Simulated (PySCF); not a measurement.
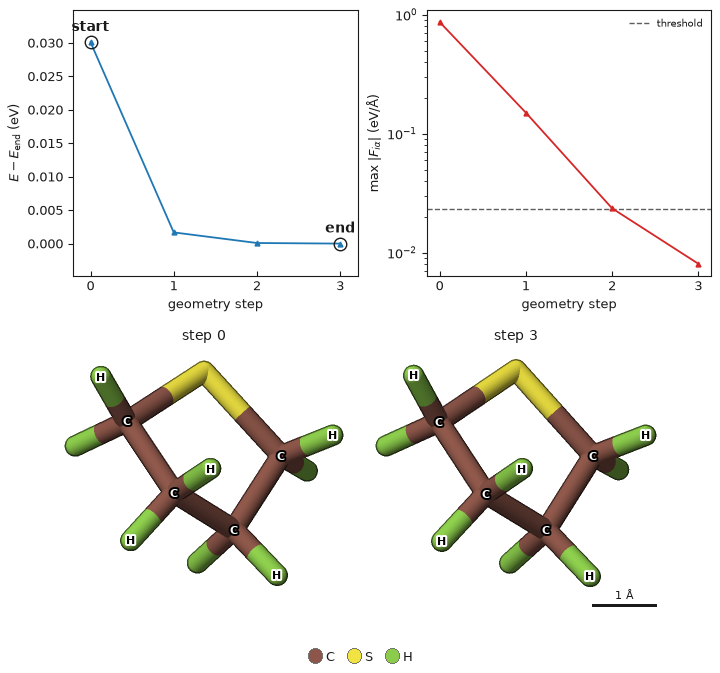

First and last geometry of a relaxation of C₄H₈S, with the history of the run. A stick model, seen at a tilt.

The start comes from MMFF94s.

Level of theory: PBE0-D3(BJ)/def2-SVP geometry optimisation, gas phase in PySCF 2.14.0, density-fitted response routines. 

Did the run converge, and what did it change?

Answer. It converged. After 3 geometry steps the energy has fallen by 0.030 eV. The largest force component goes from 0.87 to 0.0081 eV/Å. The atom that moves furthest after the best rigid fit is the S atom (0.028 Å). By element the largest moves are S 0.028 Å, H 0.025 Å, C 0.016 Å. Near-neighbour distances that change, for instance: C–S 1.814 → 1.832 Å, C–H 1.093 → 1.099 Å, C–C 1.519 → 1.523 Å. Bond angles that change, for instance: S–C–H 111.2° → 109.1°.

```
step  E − E(0), eV  largest force component, eV/Å
   0        0.0000                         0.8687
   1       -0.0284                         0.1503
   2       -0.0300                         0.0236
   3       -0.0301                         0.0081
```

Cost: the PBE0-D3(BJ)/def2-SVP geometry optimisation behind this (13 atoms in its input) took 16 s (wall time) on one thread (processor not recorded).
